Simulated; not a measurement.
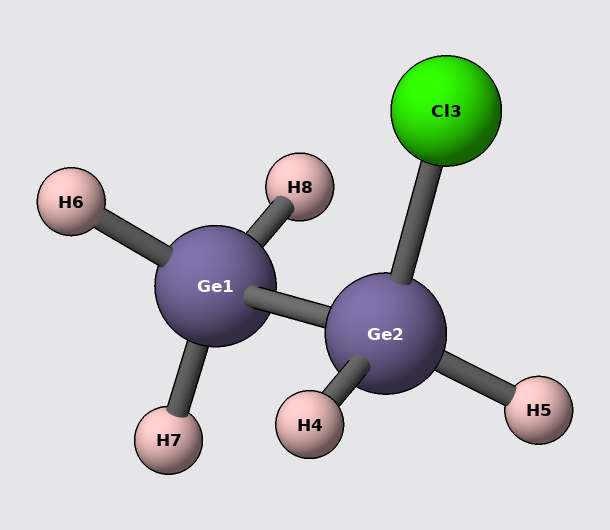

The questions are on Mulliken charges. The computed structure is the end point of a PBE0-D4/def2-TZVP optimisation. Method: RKS PBE0-D4/def2-TZVP.

List the Mulliken charges.

```
atom  value (e)
 Ge1      −0.04
 Ge2       0.22
 Cl3      −0.33
  H4       0.03
  H5       0.03
  H6       0.03
  H7       0.02
  H8       0.03
```

Mulliken values depend strongly on the basis set and can even reverse the polarity of a bond.

The PBE0-D4/def2-TZVP run behind this (8 atoms in its input) took 2.7 min of wall time on 4 threads of Intel Xeon at 2.5 GHz. The host was shared with other jobs. The program was a development build.
